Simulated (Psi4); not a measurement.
# NS (Mononitrogen monosulfide) at UMP2/cc-pVDZ (density fitting, density fitting for correlation, sweep point 1)

What is the vertical doublet–quartet gap of NS (Mononitrogen monosulfide) at UMP2/cc-pVDZ (density fitting, density fitting for correlation, sweep point 1)? 

The results are computed with Psi4 1.11.

14 further runs of the same task are left out: 14 that didn't finish.

## (1) The molecule

NS has 2 atoms, charge 0, and is taken as a doublet. As SMILES, `[N]=S`. The shape is that of a GFN2-xTB optimisation.

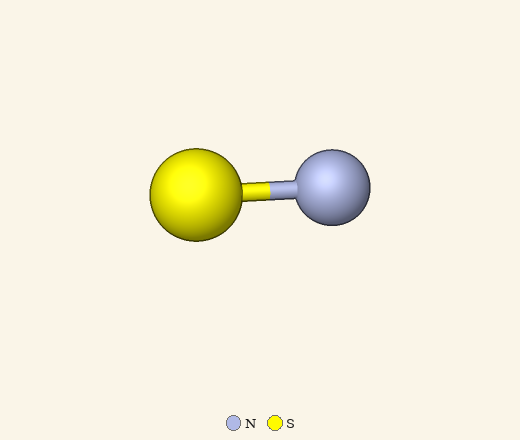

Viewed from a chosen angle; nitrogen light blue, sulfur yellow.

## (2) The energy at UMP2/cc-pVDZ (density fitting, density fitting for correlation, sweep point 1)

The input, ns.inp:

```
memory 1.6 GB

molecule mol {
  0 2
  N      0.000000     0.000000     0.000000
  S      0.000000     0.000000     1.463180
  symmetry c1
}

set reference uhf
set puream true
set scf_type df
set num_frozen_docc 6
set maxiter 100
set soscf true
set soscf_start_convergence 0.001

result = energy('mp2/cc-pVDZ')
print_variables()
```

Launch:

```sh
$ psi4 -n 1 ns.inp ns.out
```

ns.out:

```text
Psi4 1.11 release

   => Loading Basis Set <=

    Name: CC-PVDZ
    Role: ORBITAL
    Keyword: BASIS

         ---------------------------------------------------------
                                   SCF
                              UHF Reference
                        1 Threads,   1525 MiB Core
         ---------------------------------------------------------

  ==> Geometry <==

    Molecular point group: c1
    Full point group: C_inf_v

    Geometry (in Angstrom), charge = 0, multiplicity = 2:

       Center              X                  Y                   Z               Mass
    ------------   -----------------  -----------------  -----------------  -----------------
         N            0.000000000000     0.000000000000    -1.017525772219    14.003074004430
         S            0.000000000000     0.000000000000     0.445654227781    31.972071174400

  Running in c1 symmetry.

  Rotational constants: A = ************  B =      0.80859  C =      0.80859 [cm^-1]
  Rotational constants: A = ************  B =  24241.00612  C =  24241.00612 [MHz]
  Nuclear repulsion =   40.506190349129973

  Charge       = 0
  Multiplicity = 2
  Electrons    = 23
  Nalpha       = 12
  Nbeta        = 11

  ==> Algorithm <==

  SCF Algorithm Type is DF.
  DIIS enabled.
  MOM disabled.
  Fractional occupation disabled.
  Guess Type is SAD.
  Energy threshold   = 1.00e-08
  Density threshold  = 1.00e-08
  Integral threshold = 1.00e-12

  ==> Primary Basis <==

  Basis Set: CC-PVDZ
    Blend: CC-PVDZ
    Number of shells: 14
    Number of basis functions: 32
    Number of Cartesian functions: 34
    Spherical Harmonics?: true
    Max angular momentum: 2

   => Loading Basis Set <=

    Name: (CC-PVDZ AUX)
    Role: JKFIT
    Keyword: DF_BASIS_SCF

  ==> Integral Setup <==

  DFHelper Memory: AOs need 0.002 GiB; user supplied 1.118 GiB.
  SCF_SUBTYPE=INCORE selected. In-core MEM_DF algorithm will be used.
  Using in-core AOs.

  ==> MemDFJK: Density-Fitted J/K Matrices <==

    J tasked:                   Yes
    K tasked:                   Yes
    wK tasked:                   No
    Memory [MiB]:              1144
    Algorithm:                 Core
    Schwarz Cutoff:           1E-12
    Mask sparsity (%):       0.0000
    Fitting Condition:        1E-10

   => Auxiliary Basis Set <=

  Basis Set: (CC-PVDZ AUX)
    Blend: CC-PVDZ-JKFIT
    Number of shells: 60
    Number of basis functions: 182
    Number of Cartesian functions: 211
    Spherical Harmonics?: true
    Max angular momentum: 3

  Minimum eigenvalue in the overlap matrix is 1.6902090809E-02.
  Reciprocal condition number of the overlap matrix is 5.6758231930E-03.
    Using symmetric orthogonalization.

  ==> Pre-Iterations <==

  SCF Guess: Superposition of Atomic Densities via on-the-fly atomic UHF (no occupation information).

   -------------------------
    Irrep   Nso     Nmo
   -------------------------
     A         32      32
   -------------------------
    Total      32      32
   -------------------------

  ==> Iterations <==

                           Total Energy        Delta E     RMS |[F,P]|

   @DF-UHF iter SAD:  -451.35373999961570   -4.51354e+02   0.00000e+00
   @DF-UHF iter   1:  -451.84677816077061   -4.93038e-01   9.25164e-03 DIIS/ADIIS
   @DF-UHF iter   2:  -451.86943896057016   -2.26608e-02   8.74365e-03 DIIS/ADIIS
   @DF-UHF iter   3:  -451.90486732121764   -3.54284e-02   1.26713e-03 DIIS/ADIIS
   @DF-UHF iter   4:  -451.90726819193202   -2.40087e-03   6.77027e-04 DIIS/ADIIS
   @DF-UHF iter   5:  -451.90803323173407   -7.65040e-04   3.24456e-04 SOSCF, nmicro=5
   @DF-UHF iter   6:  -451.82605800132114    8.19752e-02   6.81916e-03 SOSCF, nmicro=5
   @DF-UHF iter   7:  -451.89849254878425   -7.24345e-02   1.82826e-03 DIIS/ADIIS
   @DF-UHF iter   8:  -451.90813433912194   -9.64179e-03   3.25471e-04 DIIS/ADIIS
   @DF-UHF iter   9:  -451.90923692901617   -1.10259e-03   2.95481e-04 SOSCF, nmicro=5
   @DF-UHF iter  10:  -451.89918145424826    1.00555e-02   1.85449e-03 SOSCF, nmicro=5
   @DF-UHF iter  11:  -451.90603532366208   -6.85387e-03   3.89531e-04 DIIS/ADIIS
   @DF-UHF iter  12:  -451.90839822512339   -2.36290e-03   2.17985e-04 SOSCF, nmicro=5
   @DF-UHF iter  13:  -451.90577796673580    2.62026e-03   7.65744e-04 SOSCF, nmicro=5
   @DF-UHF iter  14:  -451.90689288094444   -1.11491e-03   1.67094e-04 SOSCF, nmicro=5
   @DF-UHF iter  15:  -451.90751527156198   -6.22391e-04   4.55653e-04 SOSCF, nmicro=5
Did not take a SOSCF step, using normal convergence methods
   @DF-UHF iter  16:  -447.85319111556106    4.05432e+00   6.04667e-02 DIIS/ADIIS
   @DF-UHF iter  17:  -451.90698929273879   -4.05380e+00   2.33890e-04 DIIS/ADIIS
   @DF-UHF iter  18:  -451.90691503189873    7.42608e-05   9.09644e-05 SOSCF, nmicro=5
   @DF-UHF iter  19:  -451.90750980743888   -5.94776e-04   2.76368e-04 SOSCF, nmicro=5
   @DF-UHF iter  20:  -451.28440629916446    6.23104e-01   1.19522e-02 SOSCF, nmicro=5
   @DF-UHF iter  21:  -451.35679622798517   -7.23899e-02   1.22079e-02 DIIS/ADIIS
   @DF-UHF iter  22:  -451.90702306296083   -5.50227e-01   9.17041e-05 DIIS
   @DF-UHF iter  23:  -451.90686137491730    1.61688e-04   1.11977e-04 SOSCF, nmicro=5
   @DF-UHF iter  24:  -451.90756680502199   -7.05430e-04   2.10384e-04 SOSCF, nmicro=5
   @DF-UHF iter  25:  -451.90551637508065    2.05043e-03   4.17025e-04 SOSCF, nmicro=5
[... 36 lines of further cycles ...]
   @DF-UHF iter  62:  -451.82842069626031    7.90925e-02   7.61404e-03 SOSCF, nmicro=5
   @DF-UHF iter  63:  -451.91013982830736   -8.17191e-02   1.69645e-03 DIIS/ADIIS
   @DF-UHF iter  64:  -451.90991234830835    2.27480e-04   4.71811e-04 DIIS/ADIIS
   @DF-UHF iter  65:  -451.91006415408805   -1.51806e-04   4.81035e-04 SOSCF, nmicro=5
   @DF-UHF iter  66:  -451.90158386812368    8.48029e-03   1.71385e-03 SOSCF, nmicro=5
   @DF-UHF iter  67:  -451.90620446120533   -4.62059e-03   2.56013e-04 DIIS/ADIIS
   @DF-UHF iter  68:  -451.91023249345761   -4.02803e-03   4.73530e-04 SOSCF, nmicro=5
   @DF-UHF iter  69:  -451.89780911648330    1.24234e-02   2.21843e-03 SOSCF, nmicro=5
   @DF-UHF iter  70:  -451.90567906107850   -7.86994e-03   3.24194e-04 DIIS/ADIIS
   @DF-UHF iter  71:  -451.91132076176285   -5.64170e-03   4.40143e-04 SOSCF, nmicro=5
Did not take a SOSCF step, using normal convergence methods
   @DF-UHF iter  72:  -450.60850689052569    1.30281e+00   3.11559e-02 DIIS/ADIIS
   @DF-UHF iter  73:  -451.91170543214980   -1.30320e+00   6.39179e-04 DIIS/ADIIS
   @DF-UHF iter  74:  -451.91406861985143   -2.36319e-03   5.93137e-05 SOSCF, nmicro=5
   @DF-UHF iter  75:  -451.91407586021921   -7.24037e-06   7.72256e-06 SOSCF, nmicro=5
   @DF-UHF iter  76:  -451.91407592794138   -6.77222e-08   9.99848e-07 SOSCF, nmicro=5
   @DF-UHF iter  77:  -451.91407592962270   -1.68131e-09   2.05330e-07 SOSCF, nmicro=5
   @DF-UHF iter  78:  -451.91407592967801   -5.53086e-11   3.22544e-08 SOSCF, nmicro=5
   @DF-UHF iter  79:  -451.91407592967977   -1.76215e-12   7.22552e-09 SOSCF, nmicro=conv
  Energy and wave function converged.

  ==> Post-Iterations <==

   @Spin Contamination Metric:   3.228068812E-01
   @S^2 Expected:                7.500000000E-01
   @S^2 Observed:                1.072806881E+00
   @S   Expected:                5.000000000E-01
   @S   Observed:                5.000000000E-01

    Orbital Energies [Eh]
    ---------------------

    Alpha Occupied:

       1A    -92.017729     2A    -15.656884     3A     -9.023866
       4A     -6.706338     5A     -6.705400     6A     -6.693893
       7A     -1.296039     8A     -0.807625     9A     -0.626478
      10A     -0.564664    11A     -0.550399    12A     -0.348554

    Alpha Virtual:

      13A      0.027206    14A      0.236950    15A      0.636010
      16A      0.646242    17A      0.668956    18A      0.733525
      19A      0.792003    20A      0.793494    21A      0.843856
      22A      0.846014    23A      0.883959    24A      0.959590
      25A      0.980681    26A      1.404561    27A      1.463568
      28A      1.982234    29A      1.982409    30A      2.287618
      31A      2.293660    32A      2.853192

    Beta Occupied:

       1A    -92.021125     2A    -15.612207     3A     -9.027663
       4A     -6.716452     5A     -6.709260     6A     -6.698263
       7A     -1.207511     8A     -0.749643     9A     -0.518702
      10A     -0.503023    11A     -0.458012

    Beta Virtual:

      12A      0.098769    13A      0.122794    14A      0.242246
      15A      0.623465    16A      0.633173    17A      0.657328
      18A      0.739400    19A      0.767557    20A      0.770167
      21A      0.870264    22A      0.870401    23A      0.909040
      24A      1.077748    25A      1.093481    26A      1.434957
      27A      1.500860    28A      2.113887    29A      2.113903
      30A      2.342303    31A      2.364059    32A      2.894205

    Final Occupation by Irrep:
              A
    DOCC [    11 ]
    SOCC [     1 ]
    NA   [    12 ]
    NB   [    11 ]

  @DF-UHF Final Energy:  -451.91407592967977

   => Energetics <=

    Nuclear Repulsion Energy =             40.5061903491299731
    One-Electron Energy =                -703.6208024425808389
    Two-Electron Energy =                 211.2005361637711189
    Total Energy =                       -451.9140759296797683

  UHF NO Occupations:
  HONO-2 :   10  A 1.9944933
  HONO-1 :   11  A 1.8361395
  HONO-0 :   12  A 1.0000000
  LUNO+0 :   13  A 0.1638605
  LUNO+1 :   14  A 0.0055067
  LUNO+2 :   15  A 0.0026427
  LUNO+3 :   16  A 0.0021946

Computation Completed

Properties will be evaluated at   0.000000,   0.000000,   0.000000 [a0]

Properties computed using the SCF density matrix

 Multipole Moments:

 ------------------------------------------------------------------------------------
     Multipole            Electronic (a.u.)      Nuclear  (a.u.)        Total (a.u.)
 ------------------------------------------------------------------------------------

 L = 1.  Multiply by 2.5417464519 to convert [e a0] to [Debye]
 Dipole X            :         -0.0000000            0.0000000           -0.0000000
 Dipole Y            :         -0.0000000            0.0000000           -0.0000000
 Dipole Z            :          0.6154014            0.0147157            0.6301171
 Magnitude           :                                                    0.6301171

 ------------------------------------------------------------------------------------

	total time  =          1 seconds =       0.02 minutes

  //>>>>>>>>>>>>>>>>>>>>>>>>>>>>>>>>>>>//
  //               DFMP2               //
  //<<<<<<<<<<<<<<<<<<<<<<<<<<<<<<<<<<<//

   => Loading Basis Set <=

    Name: (CC-PVDZ AUX)
    Role: RIFIT
    Keyword: DF_BASIS_MP2

	 --------------------------------------------------------
	                          DF-MP2
	      2nd-Order Density-Fitted Moller-Plesset Theory
	              UMP2 Wavefunction,   1 Threads

	 --------------------------------------------------------

	 --------------------------------------------------------
	                 NBF =    32, NAUX =   132
	 --------------------------------------------------------
	   CLASS    FOCC     OCC    AOCC    AVIR     VIR    FVIR
	   ALPHA       6      12       6      20      20       0
	    BETA       6      11       5      21      21       0
	 --------------------------------------------------------

	-----------------------------------------------------------
	 ==================> DF-MP2 Energies <====================
	-----------------------------------------------------------
	 Reference Energy          =    -451.9140759296797683 [Eh]
	 Singles Energy            =      -0.0000000000000000 [Eh]
	 Same-Spin Energy          =      -0.0669586387629224 [Eh]
	 Opposite-Spin Energy      =      -0.1769731604148979 [Eh]
	 Correlation Energy        =      -0.2439317991778203 [Eh]
	 Total Energy              =    -452.1580077288575694 [Eh]
	-----------------------------------------------------------
	 ================> DF-SCS-MP2 Energies <==================
	-----------------------------------------------------------
	 SCS Same-Spin Scale       =       0.3333333333333333 [-]
	 SCS Opposite-Spin Scale   =       1.2000000000000000 [-]
	 SCS Same-Spin Energy      =      -0.0223195462543074 [Eh]
	 SCS Opposite-Spin Energy  =      -0.2123677924978775 [Eh]
	 SCS Correlation Energy    =      -0.2346873387521849 [Eh]
	 SCS Total Energy          =    -452.1487632684319351 [Eh]
	-----------------------------------------------------------

	total time  =          0 seconds =       0.00 minutes

  Variable Map:
  ----------------------------------------------------------------------------
  "CURRENT CORRELATION ENERGY"           =>      -0.243931799178
  "CURRENT ENERGY"                       =>    -452.158007728858
  "CURRENT REFERENCE ENERGY"             =>    -451.914075929680
  "CUSTOM SCS-MP2 CORRELATION ENERGY"    =>      -0.234687338752
  "CUSTOM SCS-MP2 TOTAL ENERGY"          =>    -452.148763268432
  "DD SOLVATION ENERGY"                  =>       0.000000000000
  "HF KINETIC ENERGY"                    =>     452.177262335054
  "HF POTENTIAL ENERGY"                  =>    -904.091338264734
  "HF TOTAL ENERGY"                      =>    -451.914075929680
  "HF VIRIAL RATIO"                      =>       1.999417957453
  "MP2 CORRELATION ENERGY"               =>      -0.243931799178
  "MP2 DOUBLES ENERGY"                   =>      -0.243931799178
  "MP2 OPPOSITE-SPIN CORRELATION ENERGY" =>      -0.176973160415
  "MP2 SAME-SPIN CORRELATION ENERGY"     =>      -0.066958638763
  "MP2 SINGLES ENERGY"                   =>      -0.000000000000
  "MP2 TOTAL ENERGY"                     =>    -452.158007728858
  "NUCLEAR REPULSION ENERGY"             =>      40.506190349130
  "ONE-ELECTRON ENERGY"                  =>    -703.620802442581
  "PCM POLARIZATION ENERGY"              =>       0.000000000000
  "PE ENERGY"                            =>       0.000000000000
  "SCF ITERATION ENERGY"                 =>    -451.914075929680
  "SCF ITERATIONS"                       =>      79.000000000000
  "SCF TOTAL ENERGY"                     =>    -451.914075929680
  "SCS-MP2 CORRELATION ENERGY"           =>      -0.234687338752
  "SCS-MP2 TOTAL ENERGY"                 =>    -452.148763268432
  "TWO-ELECTRON ENERGY"                  =>     211.200536163771

  Array Variable Map:
  ----------------------------------------------------------------------------
  "CURRENT DIPOLE"                       =>      -0.000000000000 ... 0.630117106814 1 by 3
  "SCF DIPOLE"                           =>      -0.000000000000 ... 0.630117106814 1 by 3
  "SCF TOTAL ENERGIES"                   =>    -451.353739999616 ... -451.914075929680 1 by 80

    Psi4 run time: 0:00:01.31
```

Run time: 2.2 s. Hardware: 1 thread of Intel Xeon Platinum 8375C at 2.90GHz (Ice Lake), shared host; peak memory 0.24 GiB.

[end of part 1 of 2]
